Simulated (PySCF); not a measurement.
# Run report: H₃O (charge +1), geometry relaxation

System: H₃O, charge +1, SMILES [OH3+].
Method: HF/6-31G*, RHF (PySCF 2.14.0).

The geometry comes from this level: GFN2-xTB symmetrised. Figures and captions count atoms from 1; the log counts them from 0 in places.

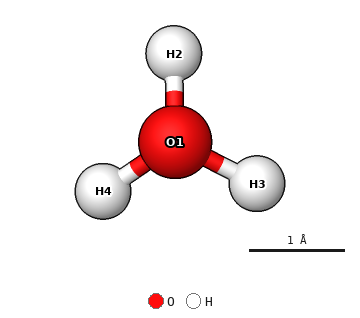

*The input geometry (ball-and-stick view, seen on its broad side; atoms are numbered from 1 in the order of the input).*

Bond lengths as drawn: H–O 0.98 Å.

**Key numbers**

```tsv
quantity	value
outcome	converged
total energy	−76.287202 hartree
basis functions	20
HOMO	−26.00 eV
LUMO	−3.01 eV
zero-point energy	0.036591 hartree
wavenumbers, lowest and highest	936 and 3860 cm⁻¹
hardware	1 thread of Intel Xeon (Granite Rapids), 16 GiB of memory available, shared host
wall time	1.1 s
peak memory	0.14 GiB
```

**Notes**

The record of the run, not the program, notes: dipole of an ion depends on the origin.

**The input (run.py)**
```python
# [OH3+]
from pyscf import gto, scf, symm
from pyscf.hessian import thermo
from pyscf.geomopt.geometric_solver import kernel as optimise

mol = gto.Mole()
mol.atom = '''
O      0.078516    -0.024487    -0.022749
H      0.113077     1.828576     0.115615
H     -1.073119    -0.601704    -1.362428
H     -0.286271    -0.838167     1.607907
'''
mol.basis = '6-31g*'
mol.spin = 0
mol.charge = 1
mol.verbose = 3
mol.max_memory = 1860
mol.unit = 'bohr'
mol.build()

myscf = scf.RHF(mol)
myscf.conv_tol = 1e-10
converged, mol_eq = optimise(myscf, maxsteps=80)
print('converged:', converged)
print(mol_eq.tostring())

myscf.reset(mol_eq)
mol = mol_eq
myscf.kernel()
energy = myscf.e_tot
print(f'total energy: {energy:.8f} hartree')
hess = myscf.Hessian().kernel()
modes = thermo.harmonic_analysis(mol, hess)
thermo.dump_normal_mode(mol, modes)
symm.geom.TOLERANCE = 1e-3  # for the symmetry number
th = thermo.thermo(myscf, modes['freq_au'], 298.15, 101325)
thermo.dump_thermo(mol, th)
```

Launch command:
```bash
OMP_NUM_THREADS=1 python run.py
```

**Output**
```
#|     Arguments passed to driver run_optimizer():      |#
customengine              <pyscf.geomopt.geometric_solver.PySCFEngine object>
maxiter                   80
----------------------------------------------------------
Custom engine selected.
Bonds will be generated from interatomic distances less than 1.20 times sum of covalent radii
12 internal coordinates being used (instead of 12 Cartesians)
Internal coordinate system (atoms numbered from 1):
Distance 1-2
Distance 1-3
Distance 1-4
Angle 2-1-3
Angle 2-1-4
Angle 3-1-4
Translation-X 1-4
Translation-Y 1-4
Translation-Z 1-4
Rotation-A 1-4
Rotation-B 1-4
Rotation-C 1-4
<class 'geometric.internal.Distance'> : 3
<class 'geometric.internal.Angle'> : 3
<class 'geometric.internal.TranslationX'> : 1
<class 'geometric.internal.TranslationY'> : 1
<class 'geometric.internal.TranslationZ'> : 1
<class 'geometric.internal.RotationA'> : 1
<class 'geometric.internal.RotationB'> : 1
<class 'geometric.internal.RotationC'> : 1
> ===== Optimization Info: ====
> Job type: Energy minimization
> Maximum number of optimization cycles: 80
> Initial / maximum trust radius (Angstrom): 0.100 / 0.300
> Convergence Criteria:
> Will converge when all 5 criteria are reached:
>  |Delta-E| < 1.00e-06
>  RMS-Grad  < 3.00e-04
>  Max-Grad  < 4.50e-04
>  RMS-Disp  < 1.20e-03
>  Max-Disp  < 1.80e-03
> === End Optimization Info ===

Geometry optimization cycle 1
Cartesian coordinates (Angstrom)
 Atom        New coordinates             dX        dY        dZ
   O   0.041549  -0.012958  -0.012038    0.000000  0.000000  0.000000
   H   0.059838   0.967641   0.061181    0.000000  0.000000  0.000000
   H  -0.567870  -0.318408  -0.720966    0.000000  0.000000  0.000000
   H  -0.151488  -0.443539   0.850868    0.000000  0.000000  0.000000
converged SCF energy = -76.2866720007574
--------------- RHF_Scanner gradients ---------------
         x                y                z
0 O     0.0117740475    -0.0036719192    -0.0034114555
1 H    -0.0004001260     0.0125542123     0.0011054393
2 H    -0.0083105985    -0.0036526667    -0.0087513024
3 H    -0.0030633230    -0.0052296264     0.0110573186
----------------------------------------------
cycle 1: E = -76.2866720008  dE = -76.2867  norm(grad) = 0.0253126
Step    0 : Gradient = 1.266e-02/1.280e-02 (rms/max) Energy = -76.2866720008
Hessian Eigenvalues: 5.00000e-02 5.00000e-02 5.00000e-02 ... 5.07112e-01 5.07113e-01 5.07113e-01

Geometry optimization cycle 2
Cartesian coordinates (Angstrom)
 Atom        New coordinates             dX        dY        dZ
   O   0.032739  -0.010211  -0.009486   -0.008809  0.002747  0.002552
   H   0.059827   0.957252   0.060356   -0.000010 -0.010389 -0.000824
   H  -0.561267  -0.315247  -0.713549    0.006603  0.003161  0.007417
   H  -0.149272  -0.439059   0.841723    0.002216  0.004480 -0.009145
converged SCF energy = -76.2871891549661
--------------- RHF_Scanner gradients ---------------
         x                y                z
0 O     0.0015252238    -0.0004756856    -0.0004419096
1 H    -0.0004669886     0.0002917090     0.0001469306
2 H    -0.0005599485     0.0001012537     0.0000310995
3 H    -0.0004982866     0.0000827229     0.0002638795
----------------------------------------------
cycle 2: E = -76.287189155  dE = -0.000517154  norm(grad) = 0.00192929
Step    1 : Displace = 1.022e-02/1.042e-02 (rms/max) Trust = 1.000e-01 (=) Grad = 9.646e-04/1.658e-03 (rms/max) E (change) = -76.2871891550 (-5.172e-04) Quality = 1.063
Hessian Eigenvalues: 5.00000e-02 5.00000e-02 5.00000e-02 ... 5.07112e-01 5.07113e-01 5.13561e-01

Geometry optimization cycle 3
Cartesian coordinates (Angstrom)
 Atom        New coordinates             dX        dY        dZ
   O   0.027422  -0.008552  -0.007945   -0.005318  0.001658  0.001541
   H   0.062075   0.958226   0.059839    0.002247  0.000974 -0.000518
   H  -0.560085  -0.316456  -0.715395    0.001182 -0.001210 -0.001846
   H  -0.147383  -0.440481   0.842546    0.001889 -0.001422  0.000823
converged SCF energy = -76.28720168095
--------------- RHF_Scanner gradients ---------------
         x                y                z
0 O     0.0001087057    -0.0000339083    -0.0000314918
1 H    -0.0000605402    -0.0000668278     0.0000107167
2 H    -0.0000059908     0.0000449303     0.0000786873
3 H    -0.0000421747     0.0000558057    -0.0000579122
----------------------------------------------
cycle 3: E = -76.2872016809  dE = -1.2526e-05  norm(grad) = 0.000196717
Step    2 : Displace = 3.613e-03/5.779e-03 (rms/max) Trust = 1.414e-01 (+) Grad = 9.836e-05/1.181e-04 (rms/max) E (change) = -76.2872016809 (-1.253e-05) Quality = 1.109
Hessian Eigenvalues: 5.00000e-02 5.00000e-02 5.00000e-02 ... 5.07112e-01 5.07113e-01 5.19600e-01

Geometry optimization cycle 4
Cartesian coordinates (Angstrom)
 Atom        New coordinates             dX        dY        dZ
   O   0.026715  -0.008332  -0.007740   -0.000707  0.000220  0.000205
   H   0.062408   0.958467   0.059770    0.000333  0.000241 -0.000069
   H  -0.559971  -0.316665  -0.715738    0.000114 -0.000209 -0.000343
   H  -0.147124  -0.440734   0.842753    0.000260 -0.000253  0.000207
converged SCF energy = -76.2872018711525
--------------- RHF_Scanner gradients ---------------
         x                y                z
0 O     0.0000021406    -0.0000006675    -0.0000006202
1 H     0.0000001345     0.0000029487     0.0000001990
2 H    -0.0000017688    -0.0000009508    -0.0000021726
3 H    -0.0000005063    -0.0000013304     0.0000025937
----------------------------------------------
cycle 4: E = -76.2872018712  dE = -1.90202e-07  norm(grad) = 5.62774e-06
```

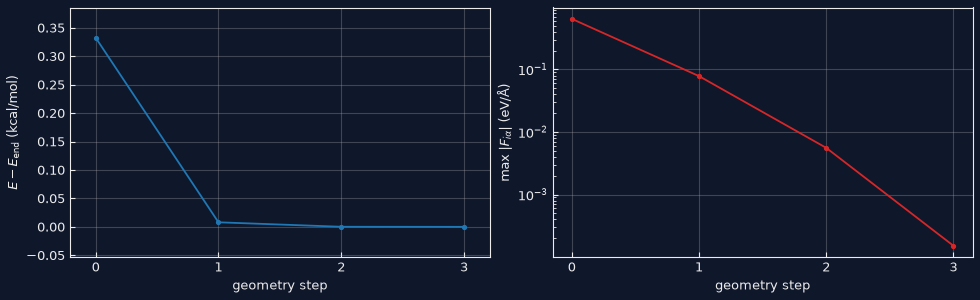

*Progress of the relaxation, step by step (steps are counted from 0).*

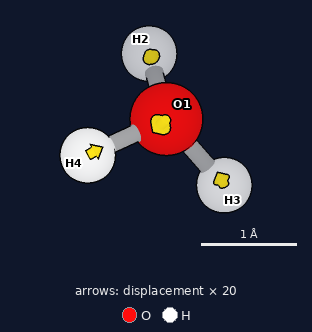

*The starting structure with the displacements as yellow arrows, magnified 20 times (ball-and-stick view, seen at a tilt). The two geometries are laid on each other by the best rigid fit.*

The energy falls by 0.33 kcal/mol in 3 geometry steps. Largest force component: 0.65 eV/Å at the start, 0.00015 eV/Å at the end. The largest move after the best rigid fit is that of O1, 0.016 Å. Largest moves by element: O 0.016 Å, H 0.010 Å. Distances before and after: O1–H2 0.983 → 0.970 Å. (Atoms are counted from 1 in the order of the input.)

```
Step    3 : Displace = 5.274e-04/7.681e-04 (rms/max) Trust = 2.000e-01 (+) Grad = 2.814e-06/2.959e-06 (rms/max) E (change) = -76.2872018712 (-1.902e-07) Quality = 0.998
Hessian Eigenvalues: 5.00000e-02 5.00000e-02 5.00000e-02 ... 5.07112e-01 5.07113e-01 5.19600e-01
Converged! =D

converged: True
O           0.02671509       -0.00833163       -0.00774037
H           0.06240837        0.95846704        0.05976952
H          -0.55997133       -0.31666542       -0.71573796
H          -0.14712369       -0.44073412        0.84275327
converged SCF energy = -76.2872018711525
total energy: -76.28720187 hartree
Mode                                 0                   1                   2
Irrep
Freq [cm^-1]                      935.9383           1826.4777           1826.4777
Reduced mass [au]                   1.1701              1.0662              1.0662
Force const [Dyne/A]                0.6039              2.0956              2.0956
Char temp [K]                    1346.6068           2627.8947           2627.8947
Normal mode                   x     y     z       x     y     z       x     y     z
       0   O                 0.09 -0.03 -0.03    0.02  0.03  0.05   -0.01 -0.05  0.03
       1   H                -0.51  0.00  0.14   -0.07  0.08 -0.65   -0.27 -0.03 -0.33
       2   H                -0.41  0.21  0.26   -0.12  0.10  0.15    0.10  0.66 -0.37
       3   H                -0.48  0.23  0.01   -0.17 -0.58 -0.29    0.30  0.19  0.23
Mode                                 3                   4                   5
Irrep
Freq [cm^-1]                     3753.6564           3859.5606           3859.5606
Reduced mass [au]                   1.0186              1.0920              1.0920
Force const [Dyne/A]                8.4558              9.5838              9.5838
Char temp [K]                    5400.6759           5553.0484           5553.0484
Normal mode                   x     y     z       x     y     z       x     y     z
       0   O                -0.02  0.01  0.01    0.02  0.07 -0.00   -0.02  0.00 -0.07
       1   H                -0.04 -0.57 -0.04   -0.03 -0.78 -0.05    0.00  0.01  0.01
       2   H                 0.33  0.19  0.43   -0.23 -0.13 -0.27    0.41  0.21  0.50
       3   H                 0.09  0.26 -0.50   -0.08 -0.18  0.35   -0.12 -0.29  0.59
temperature 298.1500 [K]
pressure 101325.00 [Pa]
Rotational constants [GHz] 338.45480 338.45480 191.74746
Symmetry number 3
Zero-point energy (ZPE) 0.03659 [Eh]   96070.129 [J/mol]
                           tot       elec      trans        rot        vib
Entropy [J/mol/K]       192.764      0.000    145.483     46.750      0.530
Cv [J/mol/K]             27.030      0.000     12.472     12.472      2.087
Cp [J/mol/K]             35.344      0.000     20.786     12.472      2.087
Internal energy [J/mol]                      3718.434   3718.434  96200.317
Internal energy [Eh]   -76.24773  -76.28720
Enthalpy [J/mol]                             6197.391   3718.434  96200.317
Enthalpy [Eh]          -76.24678
Gibbs free energy [J/mol]                  -37178.378 -10220.080  96042.156
Gibbs free energy [Eh] -76.26867
```

**Trajectory as extended XYZ (Å, eV, eV/Å), 4 frames, from step=0 to step=3**
```
4
Properties=species:S:1:pos:R:3:forces:R:3 step=0 energy=-2075.86610
O     0.0415   -0.0130   -0.0120   -0.6054   0.1888   0.1754
H     0.0598    0.9676    0.0612    0.0206  -0.6456  -0.0568
H    -0.5679   -0.3184   -0.7210    0.4273   0.1878   0.4500
H    -0.1515   -0.4435    0.8509    0.1575   0.2689  -0.5686
4
Properties=species:S:1:pos:R:3:forces:R:3 step=1 energy=-2075.88017
O     0.0327   -0.0102   -0.0095   -0.0784   0.0245   0.0227
H     0.0598    0.9573    0.0604    0.0240  -0.0150  -0.0076
H    -0.5613   -0.3152   -0.7135    0.0288  -0.0052  -0.0016
H    -0.1493   -0.4391    0.8417    0.0256  -0.0043  -0.0136
4
Properties=species:S:1:pos:R:3:forces:R:3 step=2 energy=-2075.88051
O     0.0274   -0.0086   -0.0079   -0.0056   0.0017   0.0016
H     0.0621    0.9582    0.0598    0.0031   0.0034  -0.0006
H    -0.5601   -0.3165   -0.7154    0.0003  -0.0023  -0.0040
H    -0.1474   -0.4405    0.8425    0.0022  -0.0029   0.0030
4
Properties=species:S:1:pos:R:3:forces:R:3 step=3 energy=-2075.88052
O     0.0267   -0.0083   -0.0077   -0.0001   0.0000   0.0000
H     0.0624    0.9585    0.0598    0.0000  -0.0002   0.0000
H    -0.5600   -0.3167   -0.7157    0.0001   0.0000   0.0001
H    -0.1471   -0.4407    0.8428    0.0000   0.0001  -0.0001
```

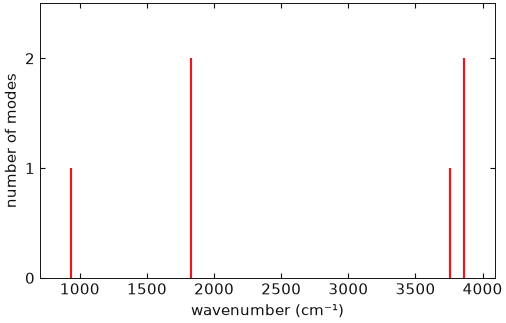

*Harmonic vibrational wavenumbers from the force constants; neighbouring modes closer than 13 cm⁻¹ are counted in one stick.*

6 modes from 936 to 3860 cm⁻¹, none imaginary.

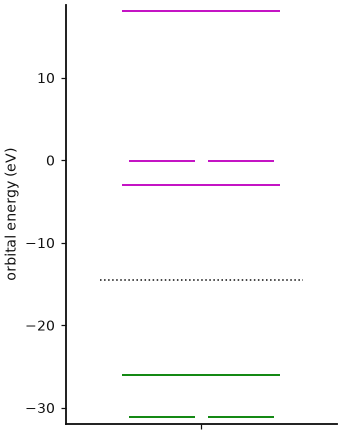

*Orbital energies near the frontier; the dotted line parts filled from empty levels, and levels within 0.02 eV of each other stand side by side.*

Highest filled −26.00 eV, lowest empty −3.01 eV, 22.99 eV apart.
